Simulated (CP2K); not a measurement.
# PM3 run of CH4AlBS (SMILES [CH3][Al]1[BH][S]1)

What is the energy difference between two shapes of CH4AlBS at PM3? 

The results are computed with CP2K 2026.2.

3 further runs of the same task are left out: 1 that didn't finish, 2 set aside as unsound or not needed.

**1. Starting point**

CH4AlBS: 8 atoms, total charge 0, spin state singlet. As SMILES, `[CH3][Al]1[BH][S]1`. The shape comes from GFN2-xTB, which is rough for such elements, and wasn't checked as a minimum.

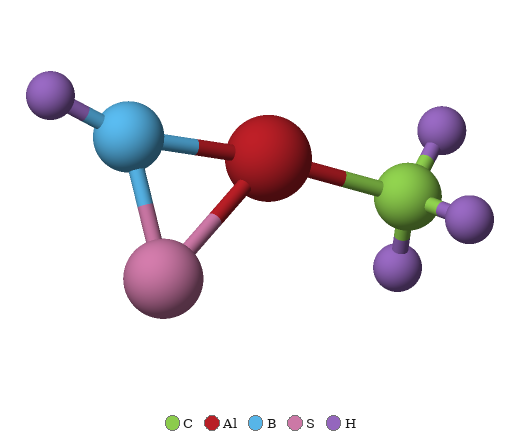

The structure, seen from a chosen angle (carbon green, aluminium red, boron blue, sulfur pink, hydrogen purple).

**2. Energy and forces at PM3**

molecule.pdb reads:

```
HETATM    1 C    MOL A   1      -0.494   1.508  -0.480  1.00  0.00           C
HETATM    2 Al   MOL A   1       0.214  -0.146   0.354  1.00  0.00          AL
HETATM    3 B    MOL A   1       0.850  -1.907   1.009  1.00  0.00           B
HETATM    4 S    MOL A   1       0.012  -2.241  -0.561  1.00  0.00           S
HETATM    5 H    MOL A   1      -1.561   1.397  -0.723  1.00  0.00           H
HETATM    6 H    MOL A   1      -0.393   2.395   0.155  1.00  0.00           H
HETATM    7 H    MOL A   1       0.018   1.721  -1.429  1.00  0.00           H
HETATM    8 H    MOL A   1       1.354  -2.727   1.676  1.00  0.00           H
END
```

qs.inp reads:

```
&FORCE_EVAL
   METHOD Quickstep
   &DFT
      CHARGE 0
      MULTIPLICITY 1
      &QS
         METHOD PM3
         EPS_DEFAULT 1.0E-10
         &SE
            &COULOMB
               CUTOFF [angstrom] 50
               RC_RANGE [angstrom] 0
            &END COULOMB
            &EXCHANGE
               CUTOFF [angstrom] 50
               RC_RANGE [angstrom] 0
            &END EXCHANGE
         &END SE
      &END QS
      &POISSON
         PERIODIC NONE
         POISSON_SOLVER ANALYTIC
      &END POISSON
      &SCF
         SCF_GUESS ATOMIC
         EPS_SCF 1.0E-07
         MAX_SCF 100
         ADDED_MOS 4
         &DIAGONALIZATION
            ALGORITHM STANDARD
         &END DIAGONALIZATION
         &MIXING
            METHOD DIRECT_P_MIXING
            ALPHA 0.4
         &END MIXING
      &END SCF
      &PRINT
         &MOMENTS
            PERIODIC F
            REFERENCE COM
            MAX_MOMENT 1
         &END MOMENTS
         &MO ON
            ENERGIES T
            OCCUPATION_NUMBERS T
            NDIGITS 6
            &EACH
               QS_SCF 0
            &END EACH
            ADD_LAST NUMERIC
         &END MO
         &HIRSHFELD OFF
         &END HIRSHFELD
      &END PRINT
   &END DFT
   &SUBSYS
      &CELL
         ABC [angstrom] 14.9 17.1 15.1
         PERIODIC NONE
      &END CELL
      &TOPOLOGY
         COORD_FILE_NAME molecule.pdb
         COORD_FILE_FORMAT PDB
         CONN_FILE_FORMAT OFF
         &CENTER_COORDINATES
         &END CENTER_COORDINATES
      &END TOPOLOGY
   &END SUBSYS
   &PRINT
      &FORCES ON
      &END FORCES
   &END PRINT
&END FORCE_EVAL

&GLOBAL
   PROJECT qs
   RUN_TYPE ENERGY_FORCE
   PRINT_LEVEL MEDIUM
&END GLOBAL
```

On the command line:

```console
$ OMP_NUM_THREADS=1 cp2k.psmp -i qs.inp > qs.out 2>&1
```

What it wrote:

```text
CP2K| version string:                                       CP2K version 2026.2
[...]
 GLOBAL| Method name                                                        CP2K
[...]
 GLOBAL| Run type                                                   ENERGY_FORCE
[...]
                             - Atoms:                                          8
[...]
                             - Spherical basis functions:                     20
[...]
 Number of electrons:                                                         20
[...]
     1 P_Mix/Diag. 0.40E+00    0.0     0.84652180       -13.2730565237 -1.33E+01
[...]
    32 DIIS/Diag.  0.69E-07    0.0     0.00000005       -17.3599460486 -5.68E-14
  *** SCF run converged in    32 steps ***
  Core-core repulsion energy [eV]:                            789.17909057459747
  Core Hamiltonian energy [eV]:                              -702.76921782577415
  Two-electron integral energy [eV]:                        -1117.59605681317635
  Electronic energy [eV]:                                   -1261.56724623236232
  Total energy [eV]:                                         -472.38815565776486
  Atomic reference energy [eV]:                               474.61035035193203
  Heat of formation [kcal/mol]:                                51.24503109676883
[...]
 SE_DIPOLE| Moment [Debye]         -0.20646224      -1.49366457      -0.76437309
 SE_DIPOLE| Derivative [a.u.]       0.00000000       0.00000000       0.00000000
 ENERGY| Total FORCE_EVAL ( QS ) energy [hartree]            -17.359946048607451
 FORCES| Atomic forces [hartree/bohr]
 FORCES|   Atom     x               y               z               |f|
 FORCES|      1  9.46611299E-03 -5.17946052E-03  1.76293434E-02   2.06694910E-02
 FORCES|      2 -1.86644027E-02  8.62714955E-03 -3.14802053E-02   3.76004117E-02
 FORCES|      3 -1.49382790E-02 -6.43935870E-03 -2.82570181E-02   3.26048553E-02
 FORCES|      4  1.24064777E-02  1.31945494E-02  2.55543947E-02   3.13216205E-02
 FORCES|      5  5.95022256E-03 -4.63156493E-03  3.99211456E-03   8.53191191E-03
 FORCES|      6 -1.59265610E-04 -4.67671221E-03 -3.07644328E-03   5.60013445E-03
 FORCES|      7  9.94826675E-04 -5.16315537E-03  5.71767984E-03   7.76786433E-03
 FORCES|      8  4.94430740E-03  4.26855282E-03  9.92013410E-03   1.18775325E-02
 FORCES| Sum     2.04697370E-16  5.55111512E-17 -8.32667268E-17
 FORCES| Total atomic force                                       2.27850497E-16
[...]
```

Run time: 1.1 s. Hardware: 1 thread of AMD EPYC 7R43 (Zen 3), shared host; peak memory 0.18 GiB.

**3. The distorted shape at the same level**

Edit molecule.pdb of step 2 so:

```diff
@@ -1,3 +1,3 @@
 HETATM    1 C    MOL A   1      -0.494   1.508  -0.480  1.00  0.00           C
-HETATM    2 Al   MOL A   1       0.214  -0.146   0.354  1.00  0.00          AL
+HETATM    2 Al   MOL A   1       0.234   0.063   0.445  1.00  0.00          AL
 HETATM    3 B    MOL A   1       0.850  -1.907   1.009  1.00  0.00           B
```

job.inp reads:

```
&GLOBAL
  PROJECT_NAME job
  RUN_TYPE ENERGY_FORCE
  PRINT_LEVEL MEDIUM
&END GLOBAL
&FORCE_EVAL
  METHOD Quickstep
  &DFT
    CHARGE 0
    MULTIPLICITY 1
    &QS
      METHOD PM3
      EPS_DEFAULT 1.0E-10
      &SE
        &COULOMB
          CUTOFF [angstrom] 50
          RC_RANGE [angstrom] 0
        &END COULOMB
        &EXCHANGE
          CUTOFF [angstrom] 50
          RC_RANGE [angstrom] 0
        &END EXCHANGE
      &END SE
    &END QS
    ! cluster boundary conditions
    &POISSON
      PERIODIC NONE
      POISSON_SOLVER ANALYTIC
    &END POISSON
    &SCF
      SCF_GUESS ATOMIC
      EPS_SCF 1.0E-07
      MAX_SCF 100
      ADDED_MOS 4
      &DIAGONALIZATION
        ALGORITHM STANDARD
      &END DIAGONALIZATION
      &MIXING
        METHOD DIRECT_P_MIXING
        ALPHA 0.4
      &END MIXING
    &END SCF
    &PRINT
      &MOMENTS
        PERIODIC F
        REFERENCE COM
        MAX_MOMENT 1
      &END MOMENTS
      &MO ON
        ENERGIES T
        OCCUPATION_NUMBERS T
        NDIGITS 6
        &EACH
          QS_SCF 0
        &END EACH
        ADD_LAST NUMERIC
      &END MO
      &HIRSHFELD OFF
      &END HIRSHFELD
    &END PRINT
  &END DFT
  ! structure
  &SUBSYS
    ! vacuum box
    &CELL
      ABC [angstrom] 14.9 17.1 15.1
      PERIODIC NONE
    &END CELL
    &TOPOLOGY
      COORD_FILE_NAME molecule.pdb
      COORD_FILE_FORMAT PDB
      CONN_FILE_FORMAT OFF
      &CENTER_COORDINATES
      &END CENTER_COORDINATES
    &END TOPOLOGY
  &END SUBSYS
  ! extra output
  &PRINT
    &FORCES ON
    &END FORCES
  &END PRINT
&END FORCE_EVAL
```

On the command line:

```console
$ OMP_NUM_THREADS=1 cp2k.psmp -i job.inp > job.out 2>&1
```

What it wrote:

```text
CP2K| version string:                                       CP2K version 2026.2
[...]
 GLOBAL| Method name                                                        CP2K
[...]
 GLOBAL| Run type                                                   ENERGY_FORCE
[...]
                             - Atoms:                                          8
[...]
                             - Spherical basis functions:                     20
[...]
 Number of electrons:                                                         20
[...]
     1 P_Mix/Diag. 0.40E+00    0.0     0.84135067       -13.2880058787 -1.33E+01
[...]
    83 DIIS/Diag.  0.80E-07    0.0     0.00000010       -17.3453493547 -2.13E-14
  *** SCF run converged in    83 steps ***
  Core-core repulsion energy [eV]:                            785.41602496825647
  Core Hamiltonian energy [eV]:                              -706.69128772417196
  Two-electron integral energy [eV]:                        -1101.43139332043984
  Electronic energy [eV]:                                   -1257.40698438439176
  Total energy [eV]:                                         -471.99095941613547
  Atomic reference energy [eV]:                               474.61035035193203
  Heat of formation [kcal/mol]:                                60.40459475122415
[...]
 SE_DIPOLE| Moment [Debye]         -0.43861746      -2.72785547      -1.50654529
 SE_DIPOLE| Derivative [a.u.]       0.00000000       0.00000000       0.00000000
 ENERGY| Total FORCE_EVAL ( QS ) energy [hartree]            -17.345349354675147
 FORCES| Atomic forces [hartree/bohr]
 FORCES|   Atom     x               y               z               |f|
 FORCES|      1  9.78865606E-03 -5.16155017E-04  1.95945074E-02   2.19095624E-02
 FORCES|      2 -1.41711784E-02 -5.28746662E-02 -3.97940921E-02   6.76766015E-02
 FORCES|      3 -1.72585422E-02  2.25945038E-03 -3.00927974E-02   3.47640454E-02
 FORCES|      4  1.62866663E-02  4.73869161E-02  4.15844883E-02   6.51156278E-02
 FORCES|      5  3.72573700E-03 -2.81353833E-03  2.01949403E-03   5.08679371E-03
 FORCES|      6 -3.36988111E-03  6.81769074E-03 -4.67177484E-03   8.92538436E-03
 FORCES|      7  2.44321557E-04 -2.34984413E-03  2.35509487E-03   3.33585556E-03
 FORCES|      8  4.75422082E-03  2.09014646E-03  9.00507978E-03   1.03953254E-02
 FORCES| Sum     9.19403442E-17 -4.16333634E-17  3.46944695E-16
 FORCES| Total atomic force                                       3.61326702E-16
[...]
```

Wall time 1.1 s (1 thread of AMD EPYC 7R43 (Zen 3), shared host); peak memory 0.18 GiB.

**4. Outcome**

At PM3:

| quantity | value |
| --- | --- |
| first shape: total energy | -17.35995 Eh |
| first shape: dipole moment | 1.69 D |
| first shape: HOMO energy | -9.43 eV |
| first shape: LUMO energy | -3.15 eV |
| first shape: HOMO–LUMO gap | 6.29 eV |
| first shape: heat of formation at this unrelaxed shape | 51.2 kcal/mol |
| first shape: largest force on an atom | 1.933 eV/Å |
| distorted shape: total energy | -17.34535 Eh |
| distorted shape: dipole moment | 3.15 D |
| distorted shape: HOMO energy | -8.80 eV |
| distorted shape: LUMO energy | -2.84 eV |
| distorted shape: HOMO–LUMO gap | 5.97 eV |
| distorted shape: heat of formation at this unrelaxed shape | 60.4 kcal/mol |
| distorted shape: largest force on an atom | 3.480 eV/Å |
| energy change with the atoms displaced | 0.397 eV |

With the atoms displaced the energy rises by 0.40 eV (38.3 kJ/mol). The first shape isn't relaxed at this level, so the change isn't measured from a minimum. The largest force (first shape) is 1.93 eV/Å: the shape isn't a stationary point for this species at this level.
